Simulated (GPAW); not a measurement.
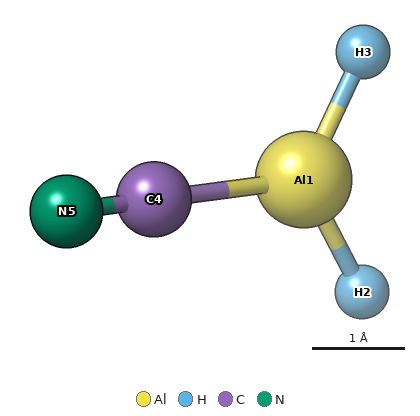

**Figure 1.** The structure as given in the input (ball-and-stick view, seen at a tilt; atoms are numbered from 1 in the order of the input). Sticks mark near contacts. Bond lengths as drawn: Al–C 1.98 Å, Al–H 1.55 Å and C–N 1.15 Å.

## Excited-state calculation, with input and output: CH2AlN

The run: excited-state calculation of CH2AlN (AlH2(CN)), SMILES [H][Al]([H])[C]#N. Method and program: TDDFT (PBEsol)/dzp, RKS, scalar-relativistic datasets (GPAW 26.7.0).

The geometry comes from this level: GFN2-xTB. Figures and captions count atoms from 1; the log counts them from 0 in places.

What the program printed
```
___ ___ ___ _ _ _
 |   |   |_  | | | |
 | | | | | . | | | |
 |__ |  _|___|_____|  26.7.0
 |___|_|

units:  Angstrom and eV
cores:  1
OpenMP: False

Versions:
  Python: 3.12.14
  ASE:    3.29.0
  Numpy:  2.5.5
  Scipy:  1.18.1
  Libxc:  7.0.0

Input parameters:
  basis: dzp
  h: 0.2
  maxiter: 100
  mode: lcao
  nbands: nao
  symmetry: off
  xc: PBEsol

System changes: positions, numbers, cell, pbc, initial_charges, initial_magmoms

Initialize ...

species:
  Al:
    name:    Aluminium
    Z:       13.0
    valence: 3
    core:    10
    charge:  0.0  # [|e|]
    file:    Al.PBEsol
    compensation charges:
      type: gauss
      rc: 0.34  # [Å]
      lmax: 2
    cutoffs:
      filter: 1.91  # [Å]
      core: 2.36  # [Å]
    projectors
    | kind |    occ | energy [eV] | rcut [Å] |
    |------|--------|-------------|----------|
    |   3s |  2.000 |      -7.715 |    1.085 |
    |   3p |  1.000 |      -2.689 |    1.085 |
    |    s |        |      19.497 |    1.085 |
    |    p |        |      24.522 |    1.085 |
    |    d |        |       0.000 |    1.085 |

    LCAO basis set for Al:
      Name: dzp
      File: Al.dzp.basis.gz
      Number of radial functions: 5
      Number of spherical harmonics: 13
        l=0, rc=7.8750 Bohr: 3s-sz confined orbital
        l=1, rc=10.4219 Bohr: 3p-sz confined orbital
        l=0, rc=4.6094 Bohr: 3s-dz split-valence wave
        l=1, rc=6.2812 Bohr: 3p-dz split-valence wave
        l=2, rc=10.4219 Bohr: d-type Gaussian polarization
      Number of RI-basis functions 0

  H:
    name:    Hydrogen
    Z:       1.0
    valence: 1
    core:    0
    charge:  0.0  # [|e|]
    file:    H.PBEsol
    compensation charges:
      type: gauss
      rc: 0.15  # [Å]
      lmax: 2
    cutoffs:
      filter: 0.85  # [Å]
      core: 0.53  # [Å]
    projectors
    | kind |    occ | energy [eV] | rcut [Å] |
    |------|--------|-------------|----------|
    |   1s |  1.000 |      -6.334 |    0.476 |
    |    s |        |      20.878 |    0.476 |
    |    p |        |       0.000 |    0.476 |

    LCAO basis set for H:
      Name: dzp
      File: H.dzp.basis.gz
      Number of radial functions: 3
      Number of spherical harmonics: 5
        l=0, rc=6.4219 Bohr: 1s-sz confined orbital
        l=0, rc=3.6094 Bohr: 1s-dz split-valence wave
        l=1, rc=6.4219 Bohr: p-type Gaussian polarization
      Number of RI-basis functions 0

  C:
    name:    Carbon
    Z:       6.0
    valence: 4
    core:    2
    charge:  0.0  # [|e|]
    file:    C.PBEsol
    compensation charges:
      type: gauss
      rc: 0.20  # [Å]
      lmax: 2
    cutoffs:
      filter: 1.14  # [Å]
      core: 1.14  # [Å]
    projectors
    | kind |    occ | energy [eV] | rcut [Å] |
    |------|--------|-------------|----------|
    |   2s |  2.000 |     -13.648 |    0.635 |
    |   2p |  2.000 |      -5.232 |    0.635 |
    |    s |        |      13.563 |    0.635 |
    |    p |        |      21.979 |    0.635 |
    |    d |        |       0.000 |    0.635 |

    LCAO basis set for C:
      Name: dzp
      File: C.dzp.basis.gz
      Number of radial functions: 5
      Number of spherical harmonics: 13
        l=0, rc=5.5469 Bohr: 2s-sz confined orbital
        l=1, rc=6.6719 Bohr: 2p-sz confined orbital
        l=0, rc=3.0312 Bohr: 2s-dz split-valence wave
        l=1, rc=3.7500 Bohr: 2p-dz split-valence wave
        l=2, rc=6.6719 Bohr: d-type Gaussian polarization
      Number of RI-basis functions 0

  N:
    name:    Nitrogen
    Z:       7.0
    valence: 5
    core:    2
    charge:  0.0  # [|e|]
    file:    N.PBEsol
    compensation charges:
      type: gauss
      rc: 0.18  # [Å]
      lmax: 2
    cutoffs:
      filter: 1.11  # [Å]
      core: 0.96  # [Å]
    projectors
    | kind |    occ | energy [eV] | rcut [Å] |
    |------|--------|-------------|----------|
    |   2s |  2.000 |     -18.455 |    0.603 |
    |   2p |  3.000 |      -7.035 |    0.529 |
    |    s |        |       8.756 |    0.603 |
    |    p |        |      20.177 |    0.529 |
    |    d |        |       0.000 |    0.577 |

    LCAO basis set for N:
      Name: dzp
      File: N.dzp.basis.gz
      Number of radial functions: 5
      Number of spherical harmonics: 13
        l=0, rc=4.8594 Bohr: 2s-sz confined orbital
        l=1, rc=6.0625 Bohr: 2p-sz confined orbital
        l=0, rc=2.6094 Bohr: 2s-dz split-valence wave
        l=1, rc=3.2656 Bohr: 2p-dz split-valence wave
        l=2, rc=6.0625 Bohr: d-type Gaussian polarization
      Number of RI-basis functions 0

Reference energy: -9113.548607  # eV

Spin-paired calculation

Convergence criteria:
 Maximum [total energy] change in last 3 cyles: 0.0005 eV / valence electron
 Maximum integral of absolute [dens]ity change: 0.0001 electrons / valence electron
 Maximum integral of absolute [eigenst]ate change: 4e-08 eV^2 / valence electron
 Maximum number of scf [iter]ations: 100
 (Square brackets indicate name in SCF output, whereas a 'c' in
 the SCF output indicates the quantity has converged.)

Symmetries present (total): 1

  ( 1  0  0)
  ( 0  1  0)
  ( 0  0  1)

1 k-point (Gamma)
1 k-point in the irreducible part of the Brillouin zone
       k-points in crystal coordinates                weights
   0:     0.00000000    0.00000000    0.00000000          1/1

Wave functions: LCAO
  Diagonalizer: Serial LAPACK
  Atomic Correction: dense with blas
  Data-type: float

Occupation numbers: # Zero width

Eigensolver
   LCAO using direct dense diagonalizer

Densities:
  Coarse grid: 36*44*24 grid
  Fine grid: 72*88*48 grid
  Total Charge: 0.000000

Density mixing:
  Method: separate
  Backend: msr1
  Linear mixing parameter: 0.05
  old densities: 10
  Width of damping distribution: 1.1
  Damping of long wavelength oscillations: 1  # (no daming)

Hamiltonian:
  XC and Coulomb potentials evaluated on a 72*88*48 grid
  Using the PBEsol Exchange-Correlation functional
  Interpolation: tri-quintic (5. degree polynomial)
  Poisson solver: FastPoissonSolver using
    Stencil: 6*3+1=19 point O(h^6) finite-difference Laplacian
    FFT axes: []
    FST axes: [np.int64(2), np.int64(0), np.int64(1)]

XC parameters: PBEsol with 2 nearest neighbor stencil

Memory estimate:
  Process memory now: 153.42 MiB
  Calculator: 32.42 MiB
    Density: 17.05 MiB
      Arrays: 7.17 MiB
      Localized functions: 4.59 MiB
      Mixer: 5.28 MiB
    Hamiltonian: 5.04 MiB
      Arrays: 4.69 MiB
      XC: 0.00 MiB
      Poisson: 0.00 MiB
      vbar: 0.35 MiB
    Wavefunctions: 10.33 MiB
      C [qnM]: 0.02 MiB
      S, T [2 x qmm]: 0.04 MiB
      P [aqMi]: 0.00 MiB
      BasisFunctions: 10.27 MiB
      Eigensolver: 0.00 MiB

Total number of cores used: 1

Number of atoms: 5
Number of atomic orbitals: 49
Number of bands in calculation: 49
Number of valence electrons: 14
Bands to converge: occupied

... initialized

Initializing position-dependent things.

Density initialized from atomic densities
      .-----------------.
     /|                 |
    / |                 |
   /  |                 |
  /   |     H           |
 *    |      Al  H      |
 |    .--C--------------.
 |   / N               /
 |  /                 /
 | /                 /
 |/                 /
 *-----------------*

Atomic positions and initial magnetic moments

Positions:
   0 Al     3.607490    5.085420    2.392610    ( 0.0000,  0.0000,  0.0000)
   1 H      5.151740    5.087750    2.443410    ( 0.0000,  0.0000,  0.0000)
   2 H      2.843930    6.429180    2.360830    ( 0.0000,  0.0000,  0.0000)
   3 C      2.619440    3.373590    2.369920    ( 0.0000,  0.0000,  0.0000)
   4 N      2.048260    2.370820    2.356590    ( 0.0000,  0.0000,  0.0000)

Unit cell:
           periodic     x           y           z      points  spacing
  1. axis:    no     7.200000    0.000000    0.000000    36     0.2000
  2. axis:    no     0.000000    8.800000    0.000000    44     0.2000
  3. axis:    no     0.000000    0.000000    4.800000    24     0.2000

  Lengths:   7.200000   8.800000   4.800000
  Angles:   90.000000  90.000000  90.000000

Effective grid spacing dv^(1/3) = 0.2000

iter:   1 00:00:03   -26.859726        c
iter:   2 00:00:03   -26.554241        c -0.67
iter:   3 00:00:04   -25.180929        c -0.70
iter:   4 00:00:05   -25.146308        c -1.27
iter:   5 00:00:05   -25.137360        c -1.67
iter:   6 00:00:06   -25.137117        c -2.08
iter:   7 00:00:06   -25.137189c       c -2.67
iter:   8 00:00:07   -25.137142c       c -3.24
iter:   9 00:00:08   -25.137146c       c -3.56
iter:  10 00:00:08   -25.137154c       c -4.26c

Converged after 10 iterations.

Dipole moment: (0.367547, 0.637583, 0.006984) |e|*Ang

Energy contributions relative to reference atoms: (reference = -9113.548607)

Kinetic:        +25.357556
Potential:      -26.884390
External:        +0.000000
XC:             -24.123171
Entropy (-ST):   +0.000000
Local:           +0.512852
SIC:             +0.000000
--------------------------
Free energy:    -25.137154
Extrapolated:   -25.137154

 Band  Eigenvalues  Occupancy
    0    -22.41734    2.00000
    1    -12.28629    2.00000
    2     -9.45710    2.00000
    3     -8.52553    2.00000
    4     -8.48463    2.00000
    5     -8.02877    2.00000
    6     -7.48377    2.00000
    7     -2.80763    0.00000
    8     -0.85854    0.00000
    9      0.41717    0.00000
   10      0.50810    0.00000
   11      1.32553    0.00000
   12      3.60266    0.00000
   13      4.56149    0.00000
   14      4.73760    0.00000
   15      5.28772    0.00000
   16      5.91527    0.00000
   17      6.28534    0.00000
   18      8.32659    0.00000
   19     10.60528    0.00000
   20     10.96533    0.00000
   21     11.99719    0.00000
   22     12.25153    0.00000
   23     13.03937    0.00000
   24     13.16819    0.00000
   25     14.88365    0.00000
   26     15.96036    0.00000
   27     17.22523    0.00000
   28     17.28032    0.00000
   29     18.24436    0.00000
   30     18.51201    0.00000
   31     23.73189    0.00000
   32     24.48639    0.00000
   33     24.62525    0.00000
   34     25.70662    0.00000
   35     27.74671    0.00000
   36     28.22271    0.00000
   37     31.93183    0.00000
   38     31.93949    0.00000
   39     34.48298    0.00000
   40     37.05052    0.00000
   41     39.47816    0.00000
   42     39.86771    0.00000
   43     40.21113    0.00000
   44     41.32507    0.00000
   45     52.82794    0.00000
   46     53.92644    0.00000
   47     54.91454    0.00000
   48     62.16140    0.00000

Fermi level: -5.14570

Gap: 4.676 eV
Transition (v -> c):
  (s=0, k=0, n=6, [0.00, 0.00, 0.00]) -> (s=0, k=0, n=7, [0.00, 0.00, 0.00])
No difference between direct/indirect transitions
Initializing position-dependent things.

      .-----------------.
     /|                 |
    / |                 |
   /  |                 |
  /   |     H           |
 *    |      Al  H      |
 |    .--C--------------.
 |   / N               /
 |  /                 /
 | /                 /
 |/                 /
 *-----------------*

Atomic positions and initial magnetic moments

Positions:
   0 Al     3.607490    5.085420    2.392610    ( 0.0000,  0.0000,  0.0000)
   1 H      5.151740    5.087750    2.443410    ( 0.0000,  0.0000,  0.0000)
   2 H      2.843930    6.429180    2.360830    ( 0.0000,  0.0000,  0.0000)
   3 C      2.619440    3.373590    2.369920    ( 0.0000,  0.0000,  0.0000)
   4 N      2.048260    2.370820    2.356590    ( 0.0000,  0.0000,  0.0000)

Unit cell:
           periodic     x           y           z      points  spacing
  1. axis:    no     7.200000    0.000000    0.000000    36     0.2000
  2. axis:    no     0.000000    8.800000    0.000000    44     0.2000
  3. axis:    no     0.000000    0.000000    4.800000    24     0.2000

  Lengths:   7.200000   8.800000   4.800000
  Angles:   90.000000  90.000000  90.000000

Effective grid spacing dv^(1/3) = 0.2000

iter:   1 00:00:09   -25.137154        c      c
iter:   2 00:00:09   -25.137154        c      c
iter:   3 00:00:09   -25.137154c       c      c

Converged after 3 iterations.

Dipole moment: (0.367547, 0.637583, 0.006984) |e|*Ang

Energy contributions relative to reference atoms: (reference = -9113.548607)

Kinetic:        +25.357556
Potential:      -26.884390
External:        +0.000000
XC:             -24.123171
Entropy (-ST):   +0.000000
Local:           +0.512852
SIC:             +0.000000
--------------------------
Free energy:    -25.137154
Extrapolated:   -25.137154

 Band  Eigenvalues  Occupancy
    0    -22.41734    2.00000
    1    -12.28629    2.00000
    2     -9.45710    2.00000
    3     -8.52553    2.00000
    4     -8.48463    2.00000
    5     -8.02877    2.00000
    6     -7.48377    2.00000
    7     -2.80763    0.00000
    8     -0.85854    0.00000
    9      0.41717    0.00000
   10      0.50810    0.00000
   11      1.32553    0.00000
   12      3.60266    0.00000
   13      4.56149    0.00000
   14      4.73760    0.00000
   15      5.28772    0.00000
   16      5.91527    0.00000
   17      6.28534    0.00000
   18      8.32659    0.00000
   19     10.60528    0.00000
   20     10.96533    0.00000
   21     11.99719    0.00000
   22     12.25153    0.00000
   23     13.03937    0.00000
   24     13.16819    0.00000
   25     14.88365    0.00000
   26     15.96036    0.00000
   27     17.22523    0.00000
   28     17.28032    0.00000
   29     18.24436    0.00000
   30     18.51201    0.00000
   31     23.73189    0.00000
   32     24.48639    0.00000
   33     24.62525    0.00000
   34     25.70662    0.00000
   35     27.74671    0.00000
   36     28.22271    0.00000
   37     31.93183    0.00000
   38     31.93949    0.00000
   39     34.48298    0.00000
   40     37.05052    0.00000
   41     39.47816    0.00000
   42     39.86771    0.00000
   43     40.21113    0.00000
   44     41.32507    0.00000
   45     52.82794    0.00000
   46     53.92644    0.00000
   47     54.91454    0.00000
   48     62.16140    0.00000

Fermi level: -5.14570

Gap: 4.676 eV
Transition (v -> c):
  (s=0, k=0, n=6, [0.00, 0.00, 0.00]) -> (s=0, k=0, n=7, [0.00, 0.00, 0.00])
No difference between direct/indirect transitions
  1    4.770 eV  f = 0.0000
  2    5.426 eV  f = 0.0092
  3    5.774 eV  f = 0.0000
  4    6.143 eV  f = 0.0134
0: E=4.770 eV, f=1.937e-06, (2.1646e-06,2.9222e-06,7.2427e-07)
  6->7 u 0.999
  rest=0.00069
1: E=5.426 eV, f=0.0092483, (3.5128e-05,6.9318e-08,0.02771)
  5->7 u 0.992
  rest=0.00773
2: E=5.774 eV, f=8.7818e-07, (8.4844e-07,1.7216e-06,6.4541e-08)
  3->7 u 0.997
  rest=0.00338
3: E=6.143 eV, f=0.013435, (0.0092422,0.030811,0.00025279)
  3->8 u 0.0435
  4->7 u 0.895
  4->10 u 0.0168
  6->8 u 0.0399
  rest=0.00469
```

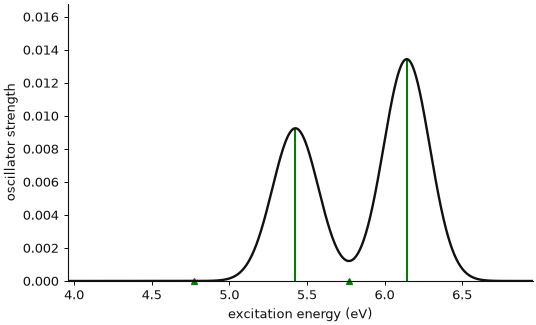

**Figure 2.** Computed excitations as sticks (degenerate states added up, dark ones marked on the axis), with a Gaussian envelope of 0.35 eV full width at half maximum, scaled to the tallest. Of the 4 states the lowest lies at 4.77 eV (f = 0.000); the strongest line is at 6.14 eV, or 202 nm (f = 0.013).

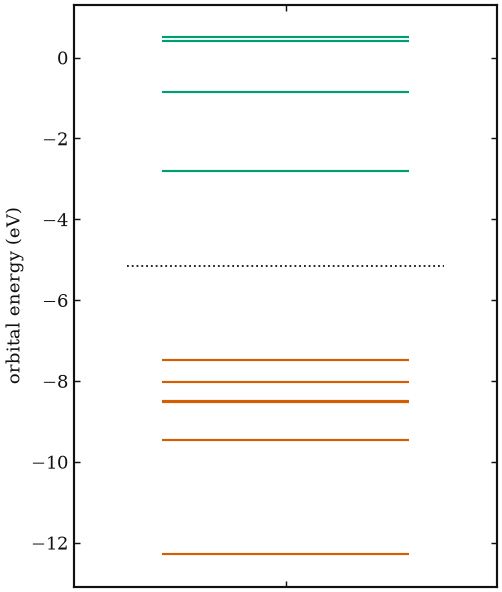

**Figure 3.** Orbital energies near the frontier; the dotted line parts filled from empty levels, and levels within 0.02 eV of each other stand side by side. Highest filled −7.48 eV, lowest empty −2.81 eV, 4.67 eV apart.

This output came from the following input.

Input file (gs.py)
```python
from ase.io import read
from ase.units import Hartree
from gpaw import GPAW, setup_paths
from gpaw.atom.configurations import parameters
from gpaw.atom.generator import Generator
from gpaw.lrtddft import LrTDDFT
from gpaw.utilities.adjust_cell import adjust_cell

# Atomic positions
system = read('gs.xyz')
adjust_cell(system, 2.0, h=0.2)

# No datasets are shipped for this functional: make them
for symbol in ['Al', 'C', 'H', 'N']:
    Generator(symbol, xcname='PBEsol', scalarrel=True, nofiles=True, txt=None).run(**parameters[symbol])
setup_paths.insert(0, '.')

# GPAW settings
gpaw_calc = GPAW(mode='lcao',
                 legacy_gpaw=True,
                 xc='PBEsol',
                 symmetry='off',
                 basis='dzp',
                 h=0.2,
                 nbands='nao',
                 maxiter=100,
                 txt='-')
system.calc = gpaw_calc
system.get_potential_energy()

# Linear-response TDDFT
lr = LrTDDFT(gpaw_calc, restrict={'jend': 12, 'istart': 3}, txt='lr.txt')
lr.diagonalize()
energies = [x.get_energy() * Hartree for x in lr][:4]
strengths = [x.get_oscillator_strength()[0] for x in lr][:4]
for n, (e, f) in enumerate(zip(energies, strengths), 1):
    print(f'{n:3d} {e:8.3f} eV  f = {f:.4f}')
lr.analyse(range(4))
```

File gs.xyz
```
5

Al     0.353320     0.616070     0.007940
H      1.897570     0.618400     0.058740
H     -0.410240     1.959830    -0.023840
C     -0.634730    -1.095760    -0.014750
N     -1.205910    -2.098530    -0.028080
```

Launched with:
```bash
python3 gs.py
```

Summary

| quantity | value |
| --- | --- |
| outcome | converged |
| energy relative to the program's reference atoms | −25.1372 eV |
| basis functions | 49 |
| HOMO | −7.48 eV |
| LUMO | −2.81 eV |
| dipole moment | 3.54 D |
| lowest excitation | 4.77 eV |
| hardware | 1 thread of AMD EPYC (Zen 3), 189 GiB of memory available, shared host |
| wall time | 75 s |
| peak memory | 0.2 GiB |

Notes

Settings chosen away from the usual ones: vacuum set to 2.0 (from 5.0). Further notes kept with the run: datasets made with stock radii, not tested.
